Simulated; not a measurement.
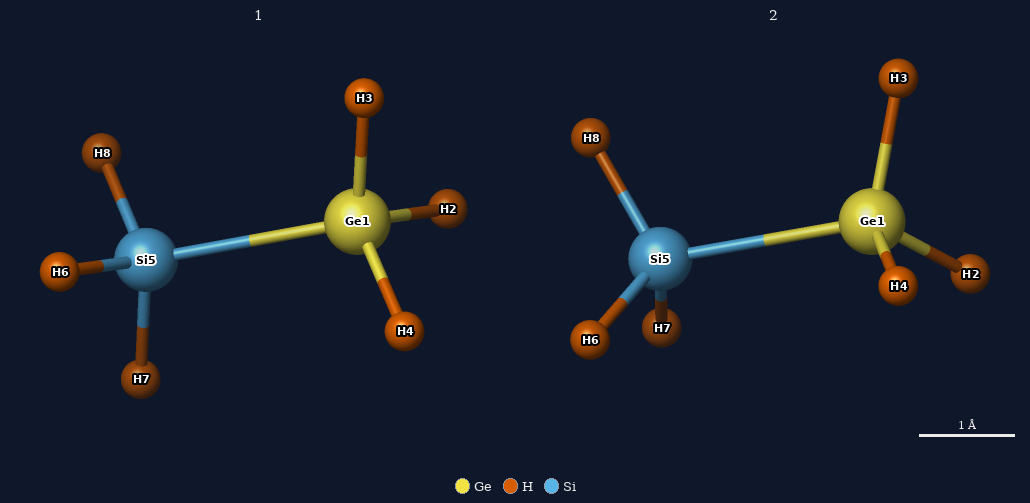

Two geometries of GeSiH6, drawn at one scale. One is the start of a relaxation, the other its converged end. A ball-and-stick model, seen at a tilt.

Level of theory: RKS PBE0-D4/def2-TZVP. Settings: force threshold 0.005 eV/Å; at most 200 steps.

### Which of the two is the end point?

Structure 1 is the relaxed one. It is one of the separated products of a reaction. H6 moves most after the best rigid fit: 0.76 Å. Largest moves by element: H 0.76 Å, Si 0.02 Å. Ge stays in place. Some distances before and after: Ge1–H2 1.544 → 1.538 Å. Among other motions, groups turn about Ge1–Si5 by about 60°. The energy falls by 0.041 eV in 19 accepted moves (21 points after the start). The largest force component goes from 0.32 to 0.00065 eV/Å. The line search rejected the trial steps at points 7, 10 of the run, counted from 0. The forces were under the threshold at step 4 (counted from 0), but the run went on from there.

Time and hardware: the PBE0-D4/def2-TZVP relaxation behind this (8 atoms in its input) took 49 s on 4 threads of AMD EPYC. Command: `dft run in.yaml --threads 4 --pin off --events-out ev --progress --plain --max-ram 9574MiB`. The host was shared, so the time is rough. The program was a development build.
